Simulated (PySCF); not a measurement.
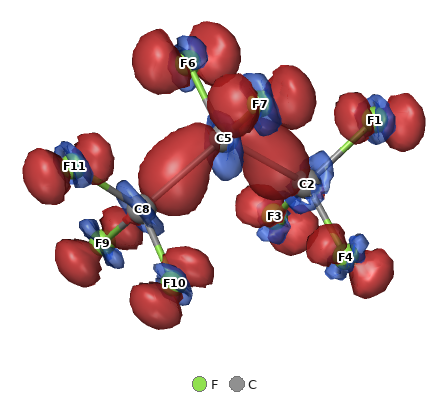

*C₃F₈, SMILES `FC(F)(F)C(F)(F)C(F)(F)F`. Fukui function f⁻ = ρ(N) − ρ(N−1) at fixed geometry, surfaces at ±0.05 e/Å³ (red positive, blue negative).*

Computed with PySCF, TPSS/def2-SVP, geometry: GFN2-xTB. No frequency check shows the geometry to be a minimum.

Cartesian coordinates (Å):

```
F1      -2.3700    0.5493   -0.0002
C2      -1.3009   -0.2334    0.0020
F3      -1.3544   -1.0102    1.0758
F4      -1.3542   -1.0102   -1.0760
C5       0.0000    0.6251   -0.0000
F6       0.0011    1.4183    1.0844
F7      -0.0011    1.4183   -1.0844
C8       1.3009   -0.2334   -0.0020
F9       1.3543   -1.0102    1.0760
F10      1.3544   -1.0102   -1.0757
F11      2.3700    0.5493    0.0002
```

Which atoms respond most to the removal of an electron?

Answer. f⁻ (Hirshfeld-condensed) is largest on F6 and F7 (0.13 each), F1 and F11 (0.10 each) and F3, F4, F9 and F10 (0.09 each); the vertical ionisation energy is 12.18 eV (the stability of the cation's solution wasn't checked). Condensed values hint at sites of electrophilic attack but needn't mark the atom that reacts. Shares this close don't rank the sites. Orbital relaxation makes it negative in places (0.18 e in all).

| atom | f⁻ | charge |
| --- | --- | --- |
| F1 | +0.10 | −0.07 |
| C2 | +0.06 | +0.22 |
| F3 | +0.09 | −0.07 |
| F4 | +0.09 | −0.07 |
| C5 | +0.07 | +0.13 |
| F6 | +0.13 | −0.07 |
| F7 | +0.13 | −0.07 |
| C8 | +0.06 | +0.22 |
| F9 | +0.09 | −0.07 |
| F10 | +0.09 | −0.07 |
| F11 | +0.10 | −0.07 |

Cost: the PySCF run behind this (11 atoms in its input) needed 3.4 min on one thread of Intel Xeon Platinum 8259CL (Skylake/Cascade Lake). The host was shared with other jobs.
